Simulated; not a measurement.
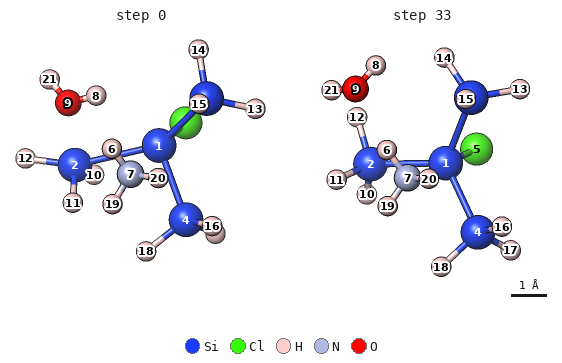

The structure of Si$_{4}$NH$_{14}$OCl (started from a transition state, displaced along its imaginary mode) before (left) and after (right) a relaxation, at one scale.

A ball-and-stick model, seen at a tilt.

Computed with RKS PBE0-D4/def2-TZVP. Set-up: force threshold 0.005 eV/Å; at most 200 steps.

Question: Summarise the run.

Answer: The largest move after the best rigid fit is that of an H atom, 1.95 Å. Largest moves by element: H 1.95 Å, O 1.63 Å, Cl 0.84 Å, Si 0.63 Å, N 0.55 Å. Some distances before and after: O–Si 2.013 → 3.502 Å, N–Si 2.901 → 2.566 Å, Si–Si 2.607 → 2.334 Å, H–O 0.858 → 0.962 Å. Bond angles that change, for instance: Si–Si–H 159.8° → 109.2°, Si–Si–Si 144.7° → 117.7°, Si–Si–H 84.1° → 109.5°. Among other motions, groups turn about Si–Si by about 20°. After 32 accepted moves (33 points after the start) the energy has fallen by 209.8 kJ/mol. The largest force component goes from 8.2 to 0.0034 eV/Å. The line search rejected the trial step at point 12 of the run, counted from 0. The forces were under the threshold at step 27 (counted from 0), but the run went on from there.

The PBE0-D4/def2-TZVP run behind this (21 atoms in its input) took 1.9 min on one NVIDIA H100 GPU, with 4 threads of AMD EPYC 7R13. Launch command: `dft run in.yaml --threads 4 --pin off --events-out ev --progress --plain --max-ram 66560MiB --backend cuda --devices 0, --max-vram 37GiB`. The host and GPU were shared with other jobs. The program was a development build.
